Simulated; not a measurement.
# AgCl(001) slab, 2 layers: relaxing the cell for a phonon run

Task: relax AgCl(001) slab, 2 layers tightly.

Method: DFT LDA, scalar-relativistic, plane waves, PAW; PAW set soft_1.

### 1. Starting point

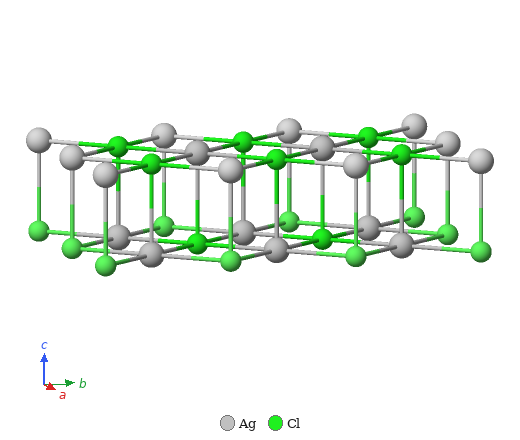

The cell as given, slightly off an axis (silver light grey, chlorine green). 1×2×1 cells are drawn. Some periodic images of atoms are drawn too.

The cell holds 4 atoms: 2 Ag and 2 Cl. Cell: a = 3.924 Å, b = 3.924 Å, c = 15.775 Å, α = 90.0°, β = 90.0°, γ = 90.0°. Vacuum lies along c.

### 2. Probe on a coarse mesh

A quick single point on a coarse mesh tells whether the cell has a gap and how far it is from rest, which sets the k mesh and smearing that follow.

The program solves this slab on a cell height of its own, 29.4 Å, in place of the one typed.

Input file input.yaml:

```yaml
crystal:
  lattice:
    - [2.775, 2.775, 0.0]
    - [-2.775, 2.775, 0.0]
    - [0.0, 0.0, 15.775]
  atoms:
    - { symbol: Ag, position: [0.0, 0.0, 0.412044] }
    - { symbol: Ag, position: [0.5, 0.5, 0.587956] }
    - { symbol: Cl, position: [0.5, 0.5, 0.412044] }
    - { symbol: Cl, position: [0.0, 0.0, 0.587956] }
  periodic: [true, true, false]
kpoints:
  mp_grid: { grid: [6, 6, 1] }
hamiltonian:
  xc: lda
  pseudopotentials: { kind: paw, paw: { folder: soft_1 }, xc_functional: pbe }
scf:
  occupations: { method: gaussian, width: 0.1 }
output:
  forces: true
  stress: true
  eigenvalues: true
```

The run is started by

```sh
> dft run input.yaml --threads 8 --pin off --max-ram 16384MiB --backend cpu --events-out ev --progress --plain --runs-dir out
```

Numbers of over 12 decimals in the logs are rounded to 6 here.

Output:

```text
[...]
k-point 1: bands = [... 22 lower, -7.2942, -7.1428, -6.9877, -6.8295, -3.9398, -3.1420, -0.4805 (-0.4811°), -0.1071 (-0.1114°), ... 2 higher]
  k-point 2: bands = [... 22 lower, -6.9099, -6.5676, -6.1792, -6.0636, -2.4505, -2.1783, -0.2816 (-0.2816°), 0.0890 (0.0889°), ... 2 higher]
  k-point 9: bands = [... 22 lower, -7.7405, -7.7405, -7.3323, -7.3323, -3.2610, -3.2610, 2.0504, 2.0504, ... 2 higher]
  ° read free of the cell's end (the report's vacuum.weakly_bound_levels)
[key lines of the parts left out:]
SCF converged after 8 iterations
Free energy (F): -17005.063140 eV
Fermi energy:    -5.185364 eV
P = ½ c Tr σ = -5.2732 N/m
```

It took 3.1 s on 8 threads of Arm Neoverse V1, shared host; peak memory 1 GiB.

Numbers from this step:

* gap on the k-mesh: 0.9914 eV
* direct gap on mesh: 2.492 eV
* area per atom: 3.85 Å²

The coarse mesh shows a gap of 0.99 eV.

### 3. Bringing the structure to rest

Harmonic phonons are second derivatives at a point where the forces vanish, and they are wanted at zero stress, so atoms and cell are relaxed first.

The program solves this slab on a cell height of its own, 29.4 Å, in place of the one typed.

Edit input.yaml of step 2 so:

```diff
@@ -17,3 +17,3 @@
 scf:
-  occupations: { method: gaussian, width: 0.1 }
+  occupations: { method: gaussian, width: 0.02 }
 output:
@@ -22 +22,10 @@
   eigenvalues: true
+  write_density: true
+  write_potential: true
+  elf: true
+  volumetric_format: npy
+relax:
+  adjacent_minimum: "off"
+  f_tol: 0.005
+  max_steps: 80
+  cell: { stress_2d_tol: 0.02 }
```

Output:

```text
[...]
Crystal: 4 atoms, lattice volume = 452.027 Å³
Basis set: ecut = 420 eV, 8867 PW (Γ)
Bands: 32, of which v1, the nominal top of the filled ones, is band 26 counted from 1 (25 counted from 0)
Symmetry: 16 space group operations
[...]
k-points: 10 of 36
[...]
SCF iter  10: F=-17005.063141 eV  HF=-17005.063141 eV  |F-HF|=4.37e-11  |Δ(HF+E_count)|=   1.63e-9  Δρ=1.39e-7  dr2=6.17e-11  ethr=3.19e-12  ⟨swp⟩=8.5  Hψ=2249  notcnv=0
SCF 1 converged in 10 iterations: F = -17005.063141 eV  dr2 = 6.17e-11
[...]
relax step   1: F+E_penalty+E_count = -17005.06314051 eV  Δ(F+E_penalty+E_count) = +0.000e0 eV  max|allowed force component| = 4.690e-1 eV/Å  Δτ_max = 0.0000 Å  P = -5.273 N/m  Ω = 452.027 Å³  fix = [c, alpha, beta]  reactions: c +0.000 N/m  (10 SCF iters, dr2 threshold 1.00e-7 eV, accepted)
Crystal: 4 atoms, lattice volume = 416.944 Å³
Basis set: ecut = 420 eV, 8091 PW (Γ)
[...]
SCF iter   7: F=-17005.443952 eV  HF=-17005.443952 eV  |F-HF|=5.80e-8  |Δ(HF+E_count)|=   1.56e-7  Δρ=4.15e-6  dr2=7.15e-8  ethr=5.94e-10  ⟨swp⟩=11.9  Hψ=2996  notcnv=0
SCF 2 converged in 7 iterations: F = -17005.443952 eV  dr2 = 7.15e-8
relax step   2: F+E_penalty+E_count = -17005.44395213 eV  Δ(F+E_penalty+E_count) = -3.808e-1 eV  max|allowed force component| = 1.517e-1 eV/Å  Δτ_max = 0.1948 Å  P = -2.193 N/m  Ω = 416.944 Å³  energy of the carried Pulay correction = +1.254e-3 eV  fix = [c, alpha, beta]  reactions: c +0.000 N/m  (7 SCF iters, dr2 threshold 4.00e-7 eV, accepted)
Crystal: 4 atoms, lattice volume = 393.788 Å³
Basis set: ecut = 420 eV, 7699 PW (Γ)
[...]
SCF iter   7: F=-17005.522541 eV  HF=-17005.522541 eV  |F-HF|=2.20e-8  |Δ(HF+E_count)|=   9.37e-8  Δρ=3.35e-6  dr2=4.64e-8  ethr=6.54e-10  ⟨swp⟩=11.5  Hψ=2977  notcnv=0
SCF 3 converged in 7 iterations: F = -17005.522541 eV  dr2 = 4.64e-8
relax step   3: F+E_penalty+E_count = -17005.52254074 eV  Δ(F+E_penalty+E_count) = -7.859e-2 eV  max|allowed force component| = 1.010e-1 eV/Å  Δτ_max = 0.0932 Å  P = -0.040 N/m  Ω = 393.788 Å³  energy of the carried Pulay correction = +2.139e-3 eV  fix = [c, alpha, beta]  reactions: c +0.000 N/m  (7 SCF iters, dr2 threshold 4.00e-7 eV, accepted)
[... from here on, the SCF cycles and remarks between the steps are left out ...]
relax step   4: F+E_penalty+E_count = -17005.52820066 eV  Δ(F+E_penalty+E_count) = -5.660e-3 eV  max|allowed force component| = 4.110e-2 eV/Å  Δτ_max = 0.0546 Å  P = +0.033 N/m  Ω = 389.724 Å³  energy of the carried Pulay correction = +2.300e-3 eV  fix = [c, alpha, beta]  reactions: c +0.000 N/m  (6 SCF iters, dr2 threshold 4.00e-7 eV, accepted)
relax step   5: F+E_penalty+E_count = -17005.52945864 eV  Δ(F+E_penalty+E_count) = -1.258e-3 eV  max|allowed force component| = 4.098e-2 eV/Å  Δτ_max = 0.0168 Å  P = +0.017 N/m  Ω = 389.022 Å³  energy of the carried Pulay correction = +2.327e-3 eV  fix = [c, alpha, beta]  reactions: c +0.000 N/m  (6 SCF iters, dr2 threshold 1.06e-7 eV, accepted)
relax step   6: F+E_penalty+E_count = -17005.55403332 eV  Δ(F+E_penalty+E_count) = -2.457e-2 eV  max|allowed force component| = 6.666e-2 eV/Å  Δτ_max = 0.1949 Å  P = -0.479 N/m  Ω = 380.177 Å³  energy of the carried Pulay correction = +2.683e-3 eV  fix = [c, alpha, beta]  reactions: c +0.000 N/m  (8 SCF iters, dr2 threshold 1.05e-7 eV, accepted)
relax step   7: F+E_penalty+E_count = -17005.56330666 eV  Δ(F+E_penalty+E_count) = -9.273e-3 eV  max|allowed force component| = 8.758e-2 eV/Å  Δτ_max = 0.0284 Å  P = -0.357 N/m  Ω = 375.948 Å³  energy of the carried Pulay correction = +2.855e-3 eV  fix = [c, alpha, beta]  reactions: c +0.000 N/m  (5 SCF iters, dr2 threshold 3.52e-7 eV, accepted)
relax step   8: F+E_penalty+E_count = -17005.57451265 eV  Δ(F+E_penalty+E_count) = -1.121e-2 eV  max|allowed force component| = 1.755e-1 eV/Å  Δτ_max = 0.1938 Å  P = -0.855 N/m  Ω = 365.278 Å³  energy of the carried Pulay correction = +3.298e-3 eV  fix = [c, alpha, beta]  reactions: c +0.000 N/m  (8 SCF iters, dr2 threshold 4.00e-7 eV, accepted)
relax step   9: F+E_penalty+E_count = -17005.58593649 eV  Δ(F+E_penalty+E_count) = -1.142e-2 eV  max|allowed force component| = 9.468e-2 eV/Å  Δτ_max = 0.1105 Å  P = +0.154 N/m  Ω = 364.937 Å³  energy of the carried Pulay correction = +3.312e-3 eV  fix = [c, alpha, beta]  reactions: c +0.000 N/m  (6 SCF iters, dr2 threshold 4.00e-7 eV, accepted)
relax step  10: F+E_penalty+E_count = -17005.59193566 eV  Δ(F+E_penalty+E_count) = -5.999e-3 eV  max|allowed force component| = 6.848e-2 eV/Å  Δτ_max = 0.0584 Å  P = -0.179 N/m  Ω = 360.079 Å³  energy of the carried Pulay correction = +3.518e-3 eV  fix = [c, alpha, beta]  reactions: c +0.000 N/m  (6 SCF iters, dr2 threshold 4.00e-7 eV, accepted)
relax step  11: F+E_penalty+E_count = -17005.59294284 eV  Δ(F+E_penalty+E_count) = -1.007e-3 eV  max|allowed force component| = 3.798e-3 eV/Å  Δτ_max = 0.0111 Å  P = +0.036 N/m  Ω = 359.977 Å³  energy of the carried Pulay correction = +3.523e-3 eV  fix = [c, alpha, beta]  reactions: c +0.000 N/m  (4 SCF iters, dr2 threshold 2.93e-7 eV, accepted)
relax step  12: F+E_penalty+E_count = -17005.59294091 eV  Δ(F+E_penalty+E_count) = +1.926e-6 eV  max|allowed force component| = 1.760e-5 eV/Å  Δτ_max = 0.0005 Å  P = +0.001 N/m  Ω = 360.265 Å³  energy of the carried Pulay correction = +3.510e-3 eV  fix = [c, alpha, beta]  reactions: c +0.000 N/m  (4 SCF iters, dr2 threshold 1.96e-9 eV, accepted)
[...]
SCF iter   8: F=-17005.590504 eV  HF=-17005.590504 eV  |F-HF|=6.55e-11  |Δ(HF+E_count)|=  4.73e-11  Δρ=1.60e-8  dr2=1.17e-12  ethr=1.00e-12  ⟨swp⟩=11.9  Hψ=2211  notcnv=0
SCF 13 converged in 8 iterations: F = -17005.590504 eV  dr2 = 1.17e-12
[...]
relax step  13: F+E_penalty+E_count = -17005.59050407 eV  Δ(F+E_penalty+E_count) = +2.437e-3 eV  max|allowed force component| = 6.571e-4 eV/Å  Δτ_max = 0.0000 Å  P = -0.010 N/m  Ω = 360.265 Å³  fix = [c, alpha, beta]  reactions: c +0.000 N/m  stress off target by 1.02e-2 N/m on what of the cell is left free  SCF on the basis re-selected at this cell (its energy is not comparable with the rows above)  (8 SCF iters)
basis re-selected at this cell: Δ(F+E_penalty+E_count) = +2.437e-3 eV, ΔP = -0.011 N/m vs the last step (what re-selecting the basis moved, of the pressure what is left beyond the Pulay correction that the steps carried, after the strain that the cell walked since its last selection, with what the two solves' SCF thresholds leave and, on support functions, any second-order correction that the steps lacked; it is no measure of the basis error at this ecutwfc). The dense FFT grid was sized anew with the basis: this SCF ran on 24×24×200 points, the steps before it on 27×27×200, so part of this shift can come from that change (see relax.cell in the input reference). [rest of the remark cut]
WARN: The output density's exchange-correlation potential varies sharply where the density is thin. Do not read a vacuum level from v_tot or v_xc, or from such a field of the output density. On a cell that repeats whose density bears no net charge and no dipole along the vacuum's axis use v_es (v_loc + v_h of the components); under efield.dipole_correction with no amplitude use v_es + v_field, which holds any externa [...]
SCF converged after 8 iterations
Free energy (F): -17005.590504 eV
[...]
Internal energy: -17005.590504 eV  (E = F + TS)
E sigma→0 (E₀):  -17005.590504 eV
Fermi energy:    -6.155290 eV
[...]
--- Forces (eV/Å), atoms counted from 1 ---
  atom   1  Ag    -0.00000000     0.00000000     0.00036789
  atom   2  Ag    -0.00000000    -0.00000000    -0.00036789
  atom   3  Cl    -0.00000000    -0.00000000    -0.00065711
  atom   4  Cl     0.00000000     0.00000000     0.00065711
  max |Σ_I F_I| component: 1.08e-19 eV/Å
--- 2D stress c σ (N/m, compression-positive) ---
       -0.010230       0.000000       0.000000
       -0.000000      -0.010230      -0.000000
        0.000000       0.000000       0.000000
  P = ½ c Tr σ = -0.0102 N/m
--- Band table (eV; the first three rows and the last of 10) ---
  k-point 0: bands = [... 22 lower, -8.5968, -7.1987, -7.0928, -7.0928, -5.4453, -3.1169, -0.5651 (-0.5656°), -0.3183 (-0.3275°), ... 2 higher]
  k-point 1: bands = [... 22 lower, -7.7013, -7.5942, -7.3051, -7.1674, -4.9231, -2.1276, -0.2004 (-0.2028°), -0.1155 (-0.1185°), ... 2 higher]
  k-point 2: bands = [... 22 lower, -8.5658, -7.6910, -7.1642, -6.9046, -4.0262, -1.3898, -0.3574 (-0.3573°), 0.6363 (0.6354°), ... 2 higher]
  k-point 9: bands = [... 22 lower, -7.2262, -7.2262, -7.1474, -7.1474, -3.4577, -3.4577, -1.1713, -1.1713, ... 2 higher]
  ° read free of the cell's end (the report's vacuum.weakly_bound_levels)
--- Relaxed structure (12 steps of the walk, 12 accepted, 1 SCFs on fresh bases) ---
  F+E_penalty+E_count = -17005.59050407 eV   max|allowed force component| = 6.571e-4 eV/Å   (the final SCF, on the basis selected at the relaxed cell)
  cell:  # Å, volume = 360.2649 Å³
    - [2.477375, 2.477375, 0.0]
    - [-2.477375, 2.477375, 0.0]
    - [0.0, 0.0, 29.3500236]
  atoms:
    - { symbol: Ag, position: [0, 0, 0.242513] }
    - { symbol: Ag, position: [0.500000, 0.500000, 0.294965] }
    - { symbol: Cl, position: [0.500000, 0.500000, 0.206228] }
    - { symbol: Cl, position: [0, 0, 0.331251] }
```

Run time: 25 s. Hardware: 8 threads; peak memory 1 GiB.

Relaxation path:

```tsv
step	energy less that of the first step (eV)	largest force component (eV/Å)	volume (Å³)
1	0.0000	0.4690	452.03
2	-0.3808	0.1517	416.94
3	-0.4594	0.1010	393.79
4	-0.4651	0.0411	389.72
5	-0.4663	0.0410	389.02
6	-0.4909	0.0667	380.18
7	-0.5002	0.0876	375.95
8	-0.5114	0.1755	365.28
9	-0.5228	0.0947	364.94
10	-0.5288	0.0685	360.08
11	-0.5298	0.0038	359.98
12	-0.5298	0.0000	360.26
13*	-0.5274	0.0007	360.26
```

Relaxation steps marked * repeat the geometry before them on a plane-wave basis chosen anew for their cell, so energy and pressure can jump there.

The run keeps the 16 symmetry operations that it works with, so distortions that break them were not tested.

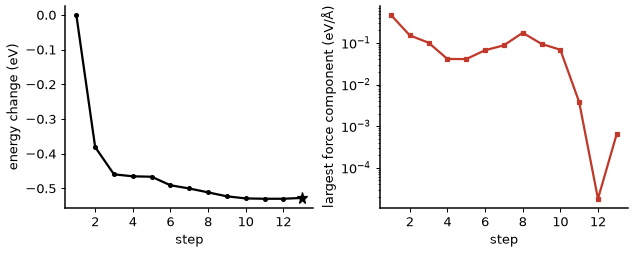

Energy and largest force along the relaxation. Stars mark steps on a basis chosen anew.

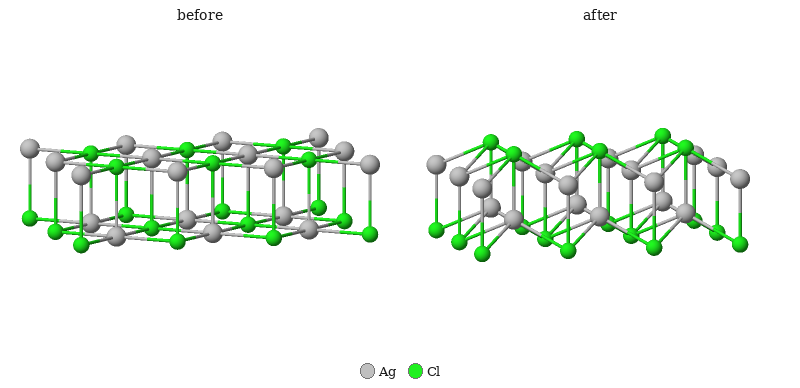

Before and after, at one scale.

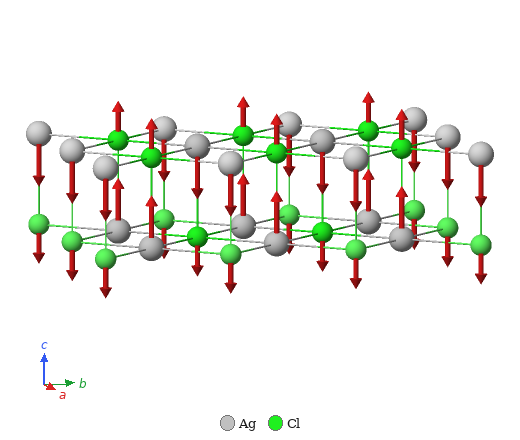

Displacements in the relaxation, exaggerated, measured against the changing cell; the longest in the cell stands for 0.62 Å. 1×2×1 cells are drawn. Some periodic images of atoms are drawn too.

```tsv
cell as run	before	after	change
a (Å)	3.924	3.504	-10.7 %
b (Å)	3.924	3.504	-10.7 %
```

The atoms that moved most (Å, along periodic axes as changes of fractional coordinates times the final cell, across vacuum about the mean position):

```tsv
atom	dx	dy	dz	length
Ag1	0.000	0.000	0.618	0.618
Ag2	0.000	0.000	-0.618	0.618
Cl3	0.000	0.000	-0.447	0.447
Cl4	0.000	0.000	0.447	0.447
```

Numbers from this step:

```
gap on the k-mesh  : 1.420 eV
direct gap on mesh : 1.647 eV
area per atom      : 3.069 Å²
```

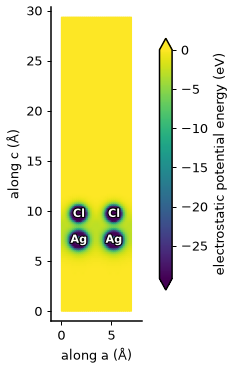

Electrostatic potential energy in the ac plane at fractional y = 0.000, with atoms of Ag and Cl within 0.2 Å of it. With pseudopotentials it is smooth inside the atoms' cores, unlike the true potential. The map starts off the cell's origin, so that atoms lie inside it.

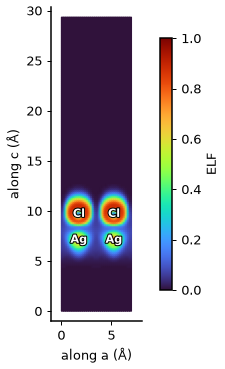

ELF in the ac plane at fractional y = 0.000, with atoms of Ag and Cl within 0.2 Å of it. It is the smooth field of the valence electrons, not physical close to the nuclei. The map starts off the cell's origin, so that atoms lie inside it.

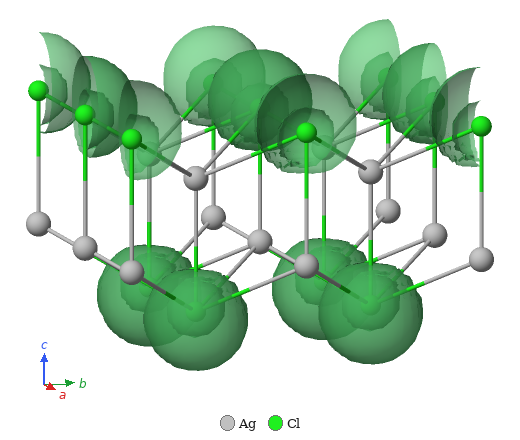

Surface of ELF = 0.8. 2×2×1 cells are drawn.

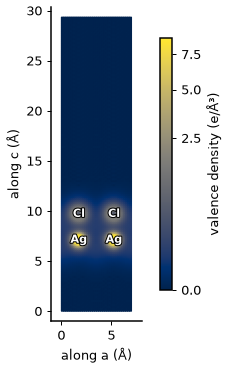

Valence density in the ac plane at fractional y = 0.000, with atoms of Ag and Cl within 0.2 Å of it. It is the smooth field of the valence electrons, not physical close to the nuclei. The map starts off the cell's origin, so that atoms lie inside it. The colour scale is stretched toward low values.

The cell shrank by 10.7 % in its periodic edges. From the first step to the last the energy fell by 0.527 eV, across changes of basis, and the largest move was 0.62 Å (Ag1 and 1 other atom alike).

### 4. Relaxing to small forces for the phonons

Phonons need a cell at rest on their own settings, so the relaxation is repeated with tight tolerances on forces and stress, using the mesh and the filling of the phonon run that follows.

The program solves this slab on a cell height of its own, 31.1 Å, in place of the one typed.

input.yaml, the sections that differ from step 3:

```yaml
crystal:
  lattice:
    - [2.4773748537, 2.4773748537, 0.0]
    - [-2.4773748537, 2.4773748537, 0.0]
    - [0.0, 0.0, 29.3500236]
  atoms:
    - { symbol: Ag, position: [0.0, 0.0, 0.2425134028] }
    - { symbol: Ag, position: [0.5, 0.5, 0.2949648703] }
    - { symbol: Cl, position: [0.5, 0.5, 0.2062275419] }
    - { symbol: Cl, position: [0.0, 0.0, 0.3312507312] }
  periodic: [true, true, false]
kpoints:
  mp_grid: { grid: [8, 8, 1] }
scf:
  occupations: { method: fixed }
relax:
  adjacent_minimum: "off"
  f_tol: 0.001
  max_steps: 60
  cell: { stress_2d_tol: 0.002 }
# hamiltonian, output: as in step 3
```

Output:

```text
[...]
Crystal: 4 atoms, lattice volume = 382.223 Å³
Basis set: ecut = 420 eV, 7429 PW (Γ)
Bands: 32, of which v1, the nominal top of the filled ones, is band 26 counted from 1 (25 counted from 0)
Symmetry: 16 space group operations
[...]
k-points: 15 of 64
[...]
--- Relaxed structure (4 steps of the walk, 3 accepted, 1 SCFs on fresh bases) ---
[...]
cell:  # Å, volume = 381.9565 Å³
    - [2.476513, 2.476513, 0.0]
    - [-2.476513, 2.476513, 0.0]
    - [0.0, 0.0, 31.138867]
  atoms:
    - { symbol: Ag, position: [0, 0, 0.228591] }
    - { symbol: Ag, position: [0.5, 0.5, 0.278011] }
    - { symbol: Cl, position: [0.5, 0.5, 0.194348] }
    - { symbol: Cl, position: [0, 0, 0.312254] }
[key lines of the parts left out:]
SCF converged after 10 iterations
Free energy (F): -17005.591684 eV
Fermi energy:    -6.833519 eV
P = ½ c Tr σ = -0.0004 N/m
```

The job ended after 11 s (8 threads; peak memory 0.99 GiB).

The steps of the relaxation:

```tsv
step	energy less that of the first step (eV)	largest force component (eV/Å)	volume (Å³)
1	0.0000	0.0007	382.22
2	0.0000	0.0012	382.09
3	0.0000	0.0034	381.92
4	0.0000	0.0002	381.96
5*	0.0000	0.0002	381.96
```

Relaxation steps marked * repeat the geometry before them on a plane-wave basis chosen anew for their cell, so energy and pressure can jump there. Relaxation step 3 was tried and not accepted.

The run keeps the 16 symmetry operations that it works with, so distortions that break them were not tested.

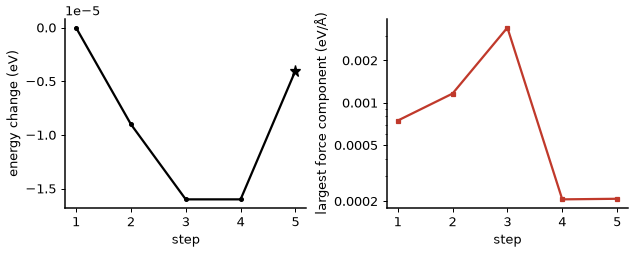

Energy and largest force along the relaxation. Stars mark steps on a basis chosen anew.

```tsv
cell as run	before	after	change
a (Å)	3.504	3.502	-0.0 %
b (Å)	3.504	3.502	-0.0 %
```

Final coordinates:

```xyz
4
Lattice="2.4765 2.4765 0.0000 -2.4765 2.4765 0.0000 0.0000 0.0000 31.1389" Properties=species:S:1:pos:R:3
Ag    0.0000    0.0000    7.1181
Ag    0.0000    2.4765    8.6569
Cl    0.0000    2.4765    6.0518
Cl    0.0000    0.0000    9.7232
```

This step gave:

```yaml
gap_on_the_k_mesh: 1.384 eV
direct_gap_on_mesh: 1.644 eV
area_per_atom: 3.067 Å²
```

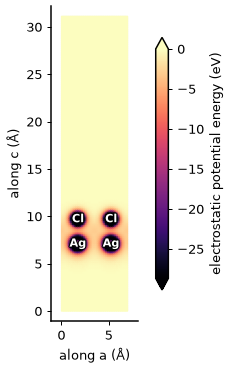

Electrostatic potential energy in the ac plane at fractional y = 0.000, with atoms of Ag and Cl within 0.2 Å of it. With pseudopotentials it is smooth inside the atoms' cores, unlike the true potential. The map starts off the cell's origin, so that atoms lie inside it.

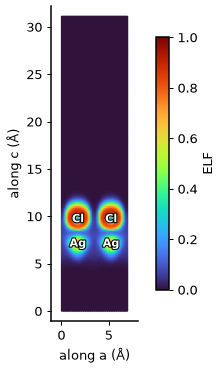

ELF in the ac plane at fractional y = 0.000, with atoms of Ag and Cl within 0.2 Å of it. It is the smooth field of the valence electrons, not physical close to the nuclei. The map starts off the cell's origin, so that atoms lie inside it.

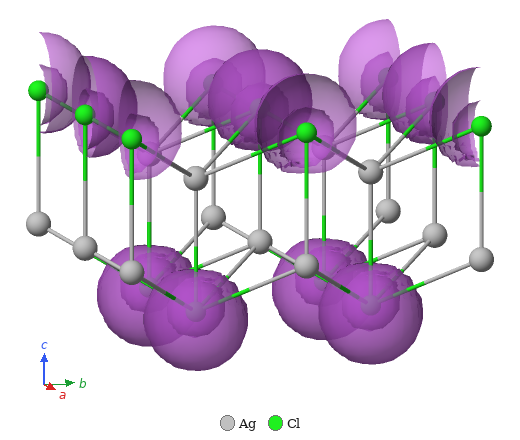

Surface of ELF = 0.8. 2×2×1 cells are drawn.

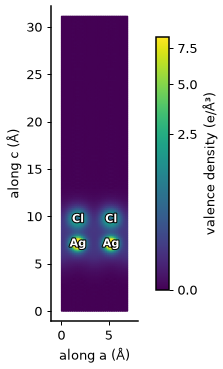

Valence density in the ac plane at fractional y = 0.000, with atoms of Ag and Cl within 0.2 Å of it. It is the smooth field of the valence electrons, not physical close to the nuclei. The map starts off the cell's origin, so that atoms lie inside it. The colour scale is stretched toward low values.

The largest force component left is 0.21 meV/Å, within the tolerances set.

### 5. Results

| Item | Value |
| --- | --- |
| space group after relaxation (within 0.01 Å) | P4/nmm |
| lattice constant a | 3.502 Å |
| lattice constant b | 3.502 Å |
| area per atom | 3.07 Å² |
| gap on the k-mesh | 1.38 eV |

What this shows: The largest force component left is 0.21 meV/Å, within the tolerances set. The relaxation keeps the symmetry of its start, so it says nothing on stability against lower symmetry. The PAW files were made for PBE and serve the other functionals too. The starting cell was built on a prototype and not taken from a measurement.

[Logs are printed without paths, hosts, clocks, repeated set-up lines and the standing remarks that a program may print on its own settings, such as how far it seeks lower states.]

[Hosts, paths, dates, database ids (printed as entryN), source tags and the programs' standing remarks are cut or masked in the printed files.]
